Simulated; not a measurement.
# Calculations on GeHClF2

**1. Relaxation**

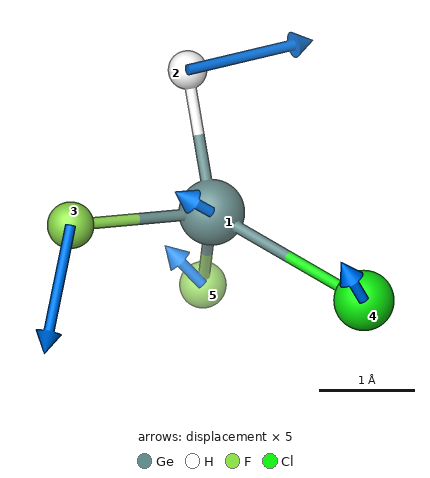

A relaxation of GeHClF$_{2}$. The starting structure is drawn; blue arrows show the displacements, magnified 5 times. The two geometries are superimposed by the best rigid fit.

A ball-and-stick model, seen from a free direction.

The run was meant to prepare an end point of a later path (reaction) calculation, from a guessed geometry; whether the relaxed structure still is that end point isn't judged here.

All numbers below come from RKS B3LYP-D4/def2-SVP. Settings: no spin polarisation; force threshold 0.03 eV/Å; at most 50 steps.

**What did the optimiser do to the structure, and how much energy did it gain?**

Over 4 geometry steps the energy falls by 0.441 eV. Largest force component: 1.5 eV/Å at the start, 0.022 eV/Å at the end. The atom that moves furthest after the best rigid fit is H2 (0.30 Å). By element the largest moves are H 0.30 Å, F 0.28 Å, Cl 0.10 Å, Ge 0.10 Å. Some distances before and after: Ge1–F3 1.695 → 1.726 Å, Ge1–Cl4 2.129 → 2.135 Å. Bond angles that change, for instance: H2–Ge1–F3 85.1° → 110.3°, H2–Ge1–Cl4 122.5° → 114.1°, H2–Ge1–F5 117.3° → 110.4°.

**2. Relaxation**

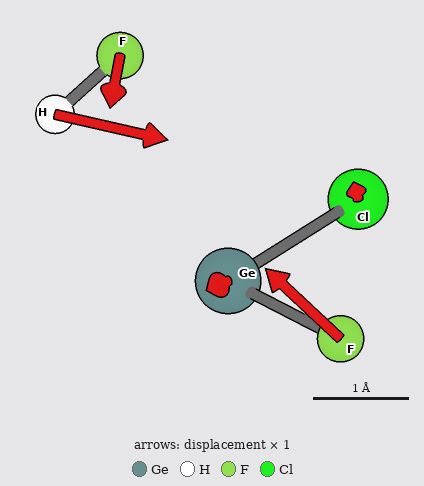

A relaxation of GeHClF₂. The starting structure is drawn; red arrows show the displacements, at their true length. The two geometries are superimposed by the best rigid fit.

Style: ball-and-stick. Shown from a free direction.

The run was meant to prepare an end point of a later path (reaction) calculation, from a guessed geometry; whether the relaxed structure still is that end point isn't judged here.

These are results of RKS B3LYP-D4/def2-SVP, not measurements.

Input
```yaml
crystal:
  periodic: [false, false, false]
  atoms:
    - { symbol: Ge, position_ang: [-0.756526, -0.023495, 0.245263] }
    - { symbol: H, position_ang: [1.638301, -0.117718, 1.604743] }
    - { symbol: F, position_ang: [2.054087, 0.150371, 0.822769] }
    - { symbol: Cl, position_ang: [-1.045737, 1.73647, -1.061914] }
    - { symbol: F, position_ang: [-0.951025, -1.305027, -0.946061] }
basis:
  gaussian: { orbitals: def2-SVP }
hamiltonian:
  xc: b3lyp
  dispersion: d4
relax:
  f_tol: 0.03
  max_steps: 50
output:
  orbitals: {}
```

Run as
```bash
dft run input.yaml --threads 1 --pin off --max-ram 2048MiB --backend cpu --events-out ev --progress --plain --runs-dir out
```

**What happened in the run?**

The energy falls by 39.2 kJ/mol in 23 accepted moves (27 points after the start). The largest force component goes from 0.24 to 0.015 eV/Å. The line search rejected the trial steps at points 1, 10, 13, 19 of the run, counted from 0. The atom that moves furthest after the best rigid fit is H2 (1.27 Å). By element the largest moves are H 1.27 Å, F 1.12 Å, Ge 0.41 Å, Cl 0.25 Å. Some distances before and after: Ge1–F3 2.875 → 2.416 Å, Ge1–F5 1.761 → 1.827 Å, H2–F3 0.925 → 0.953 Å. Cost: 99 s on 1 thread of Arm Neoverse V1, with other jobs on the host, peak memory 0.17 GiB.

Limits of the set-up: the start holds two separate molecules, 2.8 Å apart at their closest, whose relative position is a soft coordinate.

**3. Path**

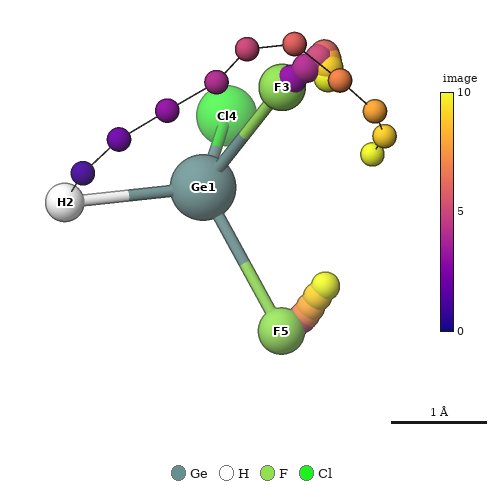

A search for the minimum-energy path of GeHClF2 by the nudged elastic band. Images are numbered from 0 (start) to 10 (end). The start is drawn whole; smaller spheres mark the moving atoms (H, F) in the later images, joined by lines and coloured by the number of the image. The picture is a ball-and-stick view, seen from a free direction.

Level of theory: RKS B3LYP-D4/def2-SVP.

Input
```yaml
crystal:
  periodic: [false, false, false]
  atoms:
    - { symbol: Ge, position_ang: [0.209028, 0.044118, 0.241439] }
    - { symbol: H, position_ang: [0.187572, -0.003821, 1.765232] }
    - { symbol: F, position_ang: [1.83583, 0.029117, -0.336071] }
    - { symbol: Cl, position_ang: [-0.774211, 1.746927, -0.590479] }
    - { symbol: F, position_ang: [-0.519119, -1.375742, -0.415321] }
basis:
  gaussian: { orbitals: def2-SVP }
hamiltonian:
  xc: b3lyp
  dispersion: d4
neb:
  order_check: false
  images: 9
  f_tol: 0.05
  max_iterations: 44
  final_atoms:
    - { symbol: Ge, position_ang: [-0.6895266, 0.53064271, 0.83734003] }
    - { symbol: H, position_ang: [1.20856955, -0.73952287, 0.18992351] }
    - { symbol: F, position_ang: [1.6544821, -0.00385208, 0.59918676] }
    - { symbol: Cl, position_ang: [-0.8103729, 1.74493061, -1.00223337] }
    - { symbol: F, position_ang: [-0.42405215, -1.09159937, 0.04058307] }
  initial_path:
    images:
      - { positions_ang: [[0.209028, 0.044118, 0.241439], [0.187572, -0.003821, 1.765232], [1.83583, 0.029117, -0.336071], [-0.774211, 1.746927, -0.590479], [-0.519119, -1.375742, -0.415321]] }
      - { positions_ang: [[0.1671595, 0.0353191, 0.19322384], [0.34366952, -0.00337623, 1.70377797], [1.83114033, 0.02329752, -0.16904167], [-0.82905208, 1.76000329, -0.61912255], [-0.57381727, -1.37464469, -0.44403759]] }
      - { positions_ang: [[0.125291, 0.0265202, 0.14500868], [0.49976704, -0.00293145, 1.64232394], [1.82645067, 0.01747804, -0.00201234], [-0.88389317, 1.77307959, -0.64776611], [-0.62851554, -1.37354737, -0.47275418]] }
      - { positions_ang: [[0.0834225, 0.0177213, 0.09679353], [0.65586456, -0.00248668, 1.58086991], [1.821761, 0.01165856, 0.16501699], [-0.93873425, 1.78615588, -0.67640966], [-0.68321381, -1.37245006, -0.50147077]] }
      - { positions_ang: [[0.041554, 0.00892239, 0.04857837], [0.81196208, -0.00204191, 1.51941588], [1.81707134, 0.00583908, 0.33204632], [-0.99357534, 1.79923218, -0.70505321], [-0.73791209, -1.37135274, -0.53018735]] }
      - { positions_ang: [[-0.0003145, 0.00012349, 0.00036321], [0.96805961, -0.00159714, 1.45796185], [1.81238167, 1.96e-05, 0.49907565], [-1.04841642, 1.81230847, -0.73369677], [-0.79261036, -1.37025543, -0.55890394]] }
      - { positions_ang: [[-0.13815692, 0.10622734, 0.16775857], [1.0161616, -0.14918228, 1.20435418], [1.78080176, -0.00075474, 0.51909787], [-1.00080772, 1.7988329, -0.78740409], [-0.71889872, -1.31452422, -0.43900654]] }
      - { positions_ang: [[-0.27599934, 0.21233118, 0.33515394], [1.06426358, -0.29676743, 0.95074652], [1.74922185, -0.00152907, 0.53912009], [-0.95319901, 1.78535733, -0.84111141], [-0.64518708, -1.258793, -0.31910914]] }
      - { positions_ang: [[-0.41384176, 0.31843502, 0.5025493], [1.11236557, -0.44435258, 0.69713885], [1.71764193, -0.00230341, 0.55914231], [-0.90559031, 1.77188176, -0.89481873], [-0.57147543, -1.20306179, -0.19921174]] }
      - { positions_ang: [[-0.55168418, 0.42453887, 0.66994467], [1.16046756, -0.59193773, 0.44353118], [1.68606202, -0.00307775, 0.57916454], [-0.85798161, 1.75840618, -0.94852605], [-0.49776379, -1.14733058, -0.07931433]] }
      - { positions_ang: [[-0.6895266, 0.53064271, 0.83734003], [1.20856955, -0.73952287, 0.18992351], [1.6544821, -0.00385208, 0.59918676], [-0.8103729, 1.74493061, -1.00223337], [-0.42405215, -1.09159937, 0.04058307]] }
```

Launched with:
```bash
dft run input.yaml --threads 1 --pin off --max-ram 2048MiB --backend cpu --events-out ev --progress --plain --runs-dir out
```

### Describe the path and its energy.

Breaking: Ge1–F3 (1.73 → 1.96 at the top → 2.42 Å), Ge1–H2 (1.52 → 1.63 at the top → 2.37 Å). Forming: H2–F3 (2.67 → 1.36 at the top → 0.95 Å). The energy climbs by 228.6 kJ/mol to image 3 and then falls by 179.7 kJ/mol, so the end point sits at +48.9 kJ/mol. The band converged in 14 iterations. The largest component of the band force went from 17 to 0.031 eV/Å. The climbing image converged on the top of the path. Its vibrational analysis gives one imaginary mode (1308i cm⁻¹), as a transition state must have.

The run took 7.2 min on 1 thread of Arm Neoverse V1, on a shared host, peak memory 0.17 GiB.
